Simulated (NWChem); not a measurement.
Run report: ZnF₂, single-point calculation

System: ZnF₂.
Method: B97-D/3-21G, RKS, dispersion own D2 (NWChem 7.3.0).

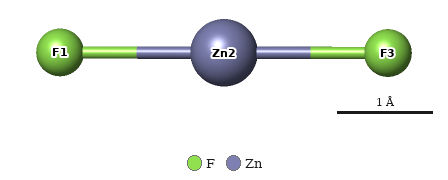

**Figure 1.** The structure (ball-and-stick view, seen at a tilt; atoms are numbered from 1 in the order of the input). Sticks mark near contacts.

## Input file
```
start mol
title "F2Zn energy"
memory stack 880 mb heap 220 mb global 1100 mb

geometry noautosym nocenter noautoz
   F       -1.401270       0.744700      -0.693000
   Zn      -0.000070      -0.000200      -0.000100
   F        1.401330      -0.744500       0.693100
end

basis spherical bse
   * library 3-21G
end

dft
   xc becke97-d
   grid fine
   convergence energy 1e-08
   maxiter 100
   mulliken
   print low
end

task dft energy
```

Machine: 1 thread of Intel Xeon (Granite Rapids), 16 GiB of memory available, shared host.

Run as:
```bash
nwchem mol.nw > mol.out
```

## Output
```
Northwest Computational Chemistry Package (NWChem) 7.3.0
             --------------------------------------------------------

           Job information
           ---------------

    nwchem branch   = 7.3.0
    use scalapack   = T
    input           = mol.nw
    prefix          = mol.
    data base       = ./mol.db
    status          = startup
    nproc           =        1

           Memory information
           ------------------

    heap     =     28835834 doubles =      220.0 Mbytes
    stack    =    115343359 doubles =      880.0 Mbytes
    global   =    144179200 doubles =     1100.0 Mbytes (distinct from heap & stack)
    total    =    288358393 doubles =     2200.0 Mbytes
    verify   = yes
    hardfail = no

           Directory information
           ---------------------

  0 permanent = .
  0 scratch   = .

                                NWChem Input Module
                                -------------------

                                    F2Zn energy
                                    -----------

 Scaling coordinates for geometry "geometry" by  1.889725989
 (inverse scale =  0.529177249)

                             Geometry "geometry" -> ""
                             -------------------------

 Output coordinates in angstroms (scale by  1.889725989 to convert to a.u.)

  No.       Tag          Charge          X              Y              Z
 ---- ---------------- ---------- -------------- -------------- --------------
    1 F                    9.0000    -1.40127000     0.74470000    -0.69300000
    2 Zn                  30.0000    -0.00007000    -0.00020000    -0.00010000
    3 F                    9.0000     1.40133000    -0.74450000     0.69310000

      Atomic Mass
      -----------

      F                 18.998400
      Zn                63.929100

 Effective nuclear repulsion energy (a.u.)     177.4023551260

            Nuclear Dipole moment (a.u.)
            ----------------------------
        X                 Y               Z
 ---------------- ---------------- ----------------
    -0.0029479725    -0.0079368492    -0.0039684246

            XYZ format geometry
            -------------------
     3
 geometry
 F                    -1.40127000     0.74470000    -0.69300000
 Zn                   -0.00007000    -0.00020000    -0.00010000
 F                     1.40133000    -0.74450000     0.69310000

 ==============================================================================
                                internuclear distances
 ------------------------------------------------------------------------------
       center one      |      center two      | atomic units |  angstroms
 ------------------------------------------------------------------------------
    2 Zn               |   1 F                |     3.27220  |     1.73157
    3 F                |   2 Zn               |     3.27225  |     1.73160
 ------------------------------------------------------------------------------
                         number of included internuclear distances:          2
 ==============================================================================

 ==============================================================================
                                 internuclear angles
 ------------------------------------------------------------------------------
        center 1       |       center 2       |       center 3       |  degrees
 ------------------------------------------------------------------------------
    1 F                |   2 Zn               |   3 F                |   179.98
 ------------------------------------------------------------------------------
                            number of included internuclear angles:          1
 ==============================================================================

 Summary of "ao basis" -> "" (spherical)
 ------------------------------------------------------------------------------
       Tag                 Description            Shells   Functions and Types
 ---------------- ------------------------------  ------  ---------------------
 *                           3-21G                    on all atoms

                                 NWChem DFT Module
                                 -----------------

                                    F2Zn energy

                      Basis "ao basis" -> "ao basis" (spherical)
                      -----
  [basis functions not shown]

 Summary of "ao basis" -> "ao basis" (spherical)
 ------------------------------------------------------------------------------
       Tag                 Description            Shells   Functions and Types
 ---------------- ------------------------------  ------  ---------------------
 F                           3-21G                   5        9   3s2p
 Zn                          3-21G                  11       27   5s4p2d

  Caching 1-el integrals
   Time after variat. SCF:      0.1

     ---------------------------------------------
      Total Density - Mulliken Population Analysis
     ---------------------------------------------

    Atom       Charge   Shell Charges
 -----------   ------   -------------------------------------------------------
    1 F    9     9.75   1.98  0.46  2.67  1.51  3.12
    2 Zn  30    28.50   2.00  2.00  6.00  1.99  5.97  0.38  0.20  0.02  0.04  5.04  4.87
    3 F    9     9.75   1.98  0.46  2.67  1.51  3.12
   Time prior to 1st pass:      0.1

           Memory utilization after 1st SCF pass:
           Heap Space remaining (MW):        0.00                  26
          Stack Space remaining (MW):      115.34           115342964

   convergence    iter        energy       DeltaE   RMS-Dens  Diis-err    time
 ---------------- ----- ----------------- --------- --------- ---------  ------
 d= 0,ls=0.0,diis     1  -1969.8184703637 -2.15D+03  5.57D-02  1.23D+00     0.3
 d= 0,ls=0.0,diis     2  -1969.1927700927  6.26D-01  3.29D-02  8.24D+00     0.5
 d= 0,ls=0.0,diis     3  -1969.9710920439 -7.78D-01  1.33D-03  5.54D-03     0.6
 d= 0,ls=0.0,diis     4  -1969.9715192312 -4.27D-04  4.06D-04  3.18D-03     0.8
 d= 0,ls=0.0,diis     5  -1969.9716976581 -1.78D-04  1.49D-04  9.86D-05     1.0
  Resetting Diis
 d= 0,ls=0.0,diis     6  -1969.9717052876 -7.63D-06  1.64D-05  1.70D-06     1.2
 d= 0,ls=0.0,diis     7  -1969.9717054051 -1.17D-07  2.05D-05  2.73D-07     1.4
 d= 0,ls=0.0,diis     8  -1969.9717052505  1.55D-07  1.49D-05  1.99D-06     1.5
 d= 0,ls=0.0,diis     9  -1969.9717054296 -1.79D-07  6.67D-07  5.99D-09     1.7
 d= 0,ls=0.0,diis    10  -1969.9717054300 -3.93D-10  1.54D-07  1.38D-10     1.9

         Total DFT energy =    -1969.971705430037
      One electron energy =    -3106.830541802612
           Coulomb energy =     1052.434928154436
    Exchange-Corr. energy =      -92.978200865167
 Nuclear repulsion energy =      177.402355125978

    Dispersion correction =       -0.000246042671

 Numeric. integr. density =       47.999999168007

     Total iterative time =      1.8s

     ---------------------------------------------
      Total Density - Mulliken Population Analysis
     ---------------------------------------------

    Atom       Charge   Shell Charges
 -----------   ------   -------------------------------------------------------
    1 F    9     9.38   1.98  0.45  2.48  1.53  2.93
    2 Zn  30    29.24   2.00  2.00  6.00  1.99  5.97  0.86  0.58 -0.05  0.14  5.10  4.66
    3 F    9     9.38   1.98  0.45  2.48  1.53  2.93

     -------------------------------------------
      Total Density - Lowdin Population Analysis
     -------------------------------------------

    Atom       Charge   Shell Charges
 -----------   ------   -------------------------------------------------------
    1 F    9     9.26   1.98  0.61  2.48  1.24  2.96
    2 Zn  30    29.47   2.00  2.00  6.00  1.98  5.93  0.68  0.72  0.16  0.24  5.07  4.70
    3 F    9     9.26   1.98  0.61  2.48  1.24  2.96

 Task  times  cpu:        1.9s     wall:        1.9s
 Total times  cpu:        1.9s     wall:        1.9s
```

## Summary

```json
{"quantity": "outcome", "value": "converged"}
{"quantity": "total energy", "value": "−1969.971705 hartree"}
{"quantity": "dispersion energy", "value": "−0.000246 hartree"}
{"quantity": "wall time", "value": "2.5 s"}
{"quantity": "peak memory", "value": "0.11 GiB"}
```
